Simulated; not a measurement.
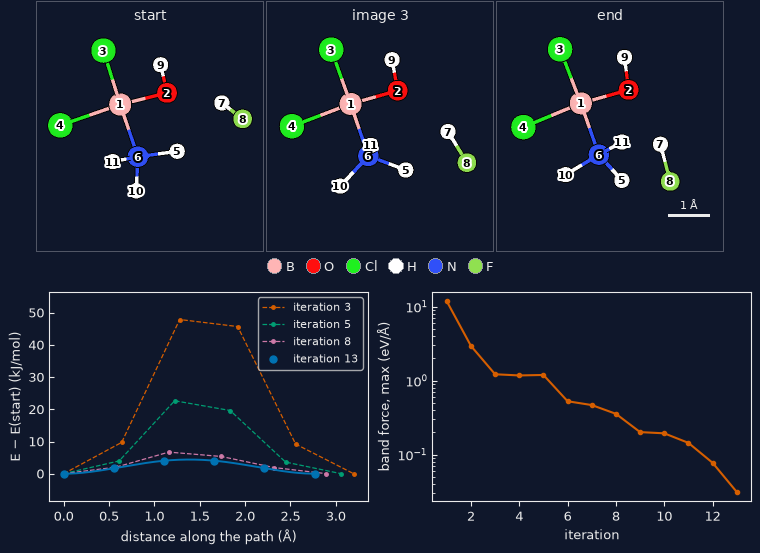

A search for the minimum-energy path of BNH$_{5}$OCl$_{2}$F by the nudged elastic band. Images are numbered from 0 (start) to 5 (end). The plot follows the band through its iterations. A ball-and-stick model, seen from a free direction.

Theory: RKS BHLYP/def2-SVP. Set-up: 4 movable images; no climbing image; force threshold 0.05 eV/Å; iteration limit 60; starting path through a guess of the saddle point.

Question: How did the profile develop, and is the result final?

Answer: The run is converged, with reservations. The band converged in 13 iterations. The largest component of the band force went from 12 to 0.031 eV/Å. No image climbed, so unless symmetry puts the highest image on the saddle point, the true maximum along this path can be higher. The first iteration put the highest image at 169.30 kJ/mol. The two ends have the same energy, and the highest point, image 3, lies 4.04 kJ/mol above the start. Images 2 and 3 are nearly level, so the maximum lies between them.

The run took 2.6 min on 2 threads of AMD EPYC 7R13 Processor (Zen 3) (shared host), peak memory 0.32 GiB.
